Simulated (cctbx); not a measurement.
# What bonding does to the structure factors of RhTe

RhTe in the hexagonal space group P6₃/mmc, with a = 3.478 Å and c = 7.650 Å. Static structure factors of the conventional cell, from a PBE density from GPAW (a 450 eV cutoff and 8 × 8 × 3 k-points), are set against those of free spherical atoms at the same places. The geometry is the one relaxed with PBE. The right panel gives the relative changes of the structure factors for X-rays and for electrons, without the weakest reflections.

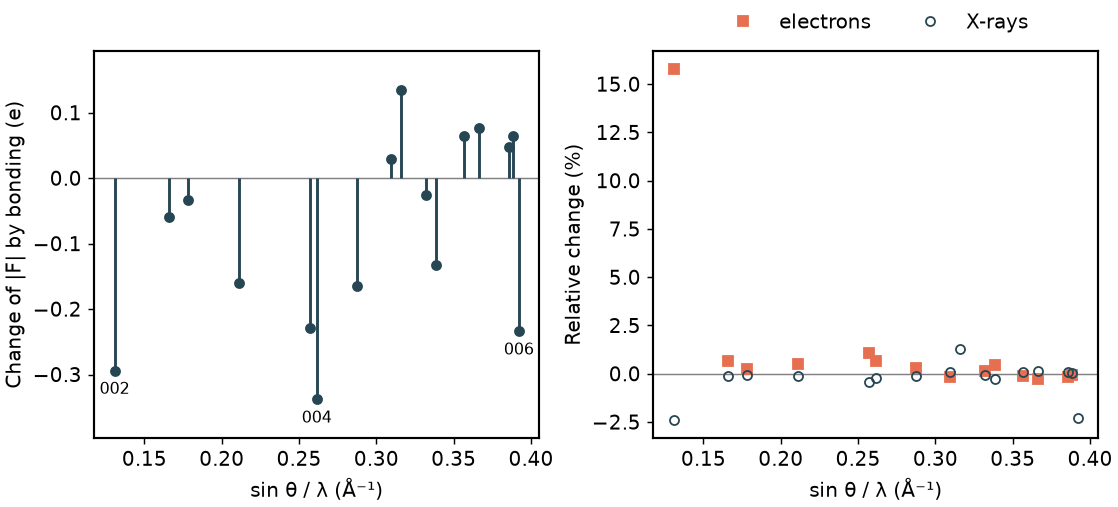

Among the reflections shown the largest change is on 004: |F| goes from 141.43 to 141.09 e, a change of −0.2 %. Electrons feel the nuclei and the electrons together, and at low angles the two nearly cancel, so the same change of density weighs more: for electrons the structure factor of 002 changes by 15.8 %, for X-rays by −2.4 %.

| reflection | d (Å) | free atoms (e) | crystal (e) | change (e) |
| --- | --- | --- | --- | --- |
| 002 | 3.825 | 12.14 | 11.85 | −0.294 |
| 100 | 3.012 | 49.62 | 49.55 | −0.060 |
| 101 | 2.803 | 64.59 | 64.55 | −0.034 |
| 102 | 2.366 | 117.30 | 117.14 | −0.160 |
| 103 | 1.946 | 56.91 | 56.68 | −0.229 |
| 004 | 1.912 | 141.43 | 141.09 | −0.338 |
| 110 | 1.739 | 136.00 | 135.84 | −0.165 |
| 104 | 1.615 | 40.98 | 41.02 | 0.030 |

The structure is taken as given: this run doesn't tell whether it is the form that the compound takes at room conditions.

Values given without a source come from calculations.

Wall times in the study that this comes from, which may hold more runs than are used here (TeRh), on shared hosts:

| program | run | level | atoms | k-mesh | cutoff | hardware | wall time |
| --- | --- | --- | --- | --- | --- | --- | --- |
| GPAW | SCF and density | PBE | 4 | 8×8×3 | 450 eV | 4 MPI ranks of Arm Neoverse N1 | 19 s |
| cctbx | structure factors | – | – | – | – | 1 thread of Arm Neoverse N1 | 0.43 s |

Each time is that of one step. Some steps read the files of earlier runs, which need not all be listed here.
